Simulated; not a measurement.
# CH7BSSi (SMILES B[SiH](C)S): what the fields show

Input

```
crystal:
  periodic: [false, false, false]
  atoms:
    - {symbol: B, position_ang: [-0.621743, 1.868014, -0.334062]}
    - {symbol: Si, position_ang: [0.104290, 0.001795, -0.484275]}
    - {symbol: C, position_ang: [0.678997, -0.728138, 1.142777]}
    - {symbol: S, position_ang: [-1.420817, -1.213530, -1.387359]}
    - {symbol: H, position_ang: [-1.582559, 2.239060, -0.940611]}
    - {symbol: H, position_ang: [-0.062415, 2.669499, 0.357848]}
    - {symbol: H, position_ang: [1.284150, 0.094375, -1.401052]}
    - {symbol: H, position_ang: [-0.148572, -0.802337, 1.850996]}
    - {symbol: H, position_ang: [1.090608, -1.729147, 0.994966]}
    - {symbol: H, position_ang: [1.458466, -0.099721, 1.582038]}
    - {symbol: H, position_ang: [-0.715005, -2.357069, -1.360567]}
basis:
  gaussian: {orbitals: def2-TZVPP}
hamiltonian: {xc: pbe0, dispersion: d4}
output: {orbitals: {seedname: orbitals}}
```

Command:

```sh
dft run in.yaml --threads 2 --pin off --events-out ev --progress --plain --max-ram 4352MiB
```

Geometry: PBE0-D4/def2-TZVP.

These are results of RKS PBE0-D4/def2-TZVPP, not measurements.

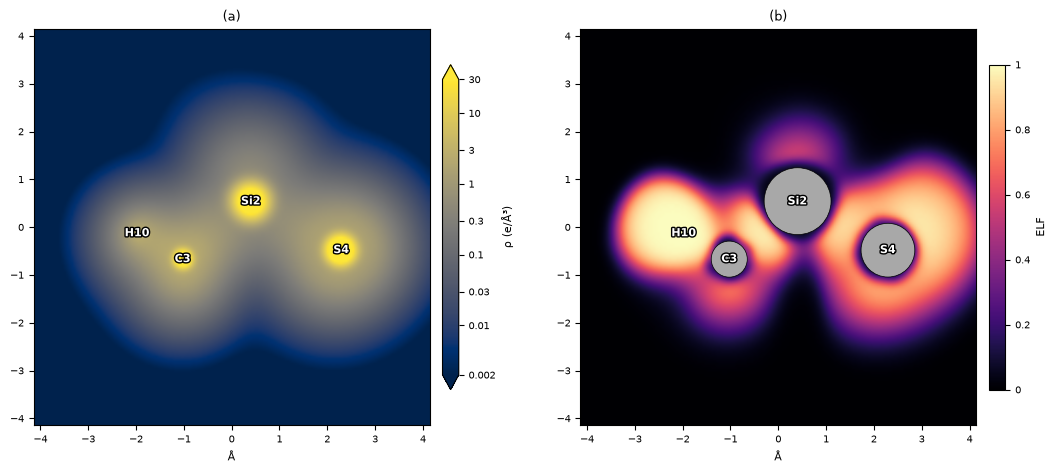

Figure 1. (a) total electron density; (b) electron localisation function on the plane of atoms Si2, C3 and H10. Grey discs cover the atomic cores in the ELF map.

> Interpret the plot.

- Atoms in the plane: Si, C, S and H.
- C–Si (1.87 Å): ρ is about 0.96 e/Å³ halfway; the ELF peaks at about 0.95 between the atoms: localised, covalent bonding.
- Si–S (2.15 Å): ρ at the midpoint is about 0.82 e/Å³; the ELF peaks at about 0.90 between the atoms: a covalent bond.
- C–H (1.09 Å): ρ at the midpoint is about 1.9 e/Å³; the ELF climbs to about 1 towards the hydrogen, as it does in any bond to H: an ordinary covalent bond to hydrogen.
- The ELF also peaks beside S4, away from the bonds: lone-pair regions.

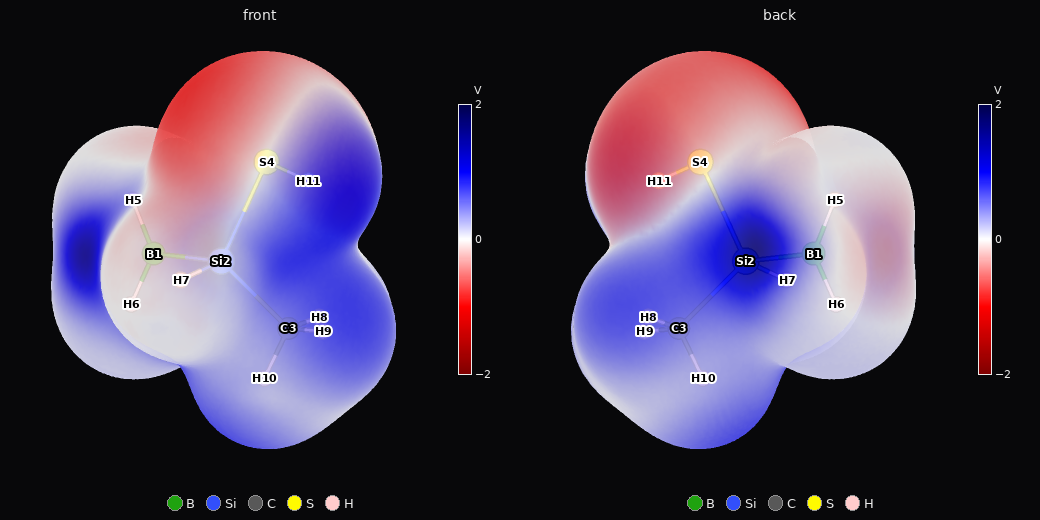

Figure 2. The electrostatic potential painted on the density surface at 0.001 e/bohr³, seen from the front and from behind; the colour scale runs from red (negative) to blue (positive).

> Describe the electrostatic potential map.

The most negative region (about −0.8 V) lies over S4, the most positive (about +1.5 V) over B1.

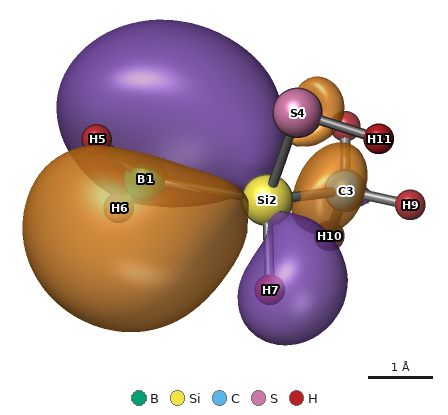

Figure 3. The LUMO at ±0.06 Å⁻³ᐟ² (orange and purple are the two phases), seen from one side.

> What is the character of this orbital?

It lies mainly on B1 (about 60 %), Si2 (about 15 %), H5 (about 5 %) and H6 (about 5 %). Its energy is −2.49 eV.

The PBE0-D4/def2-TZVPP single point behind this (11 atoms in its input) took 8.5 s (wall time) on 2 threads of Arm Neoverse N1. The host was shared, so the time is rough. The program was a development build.
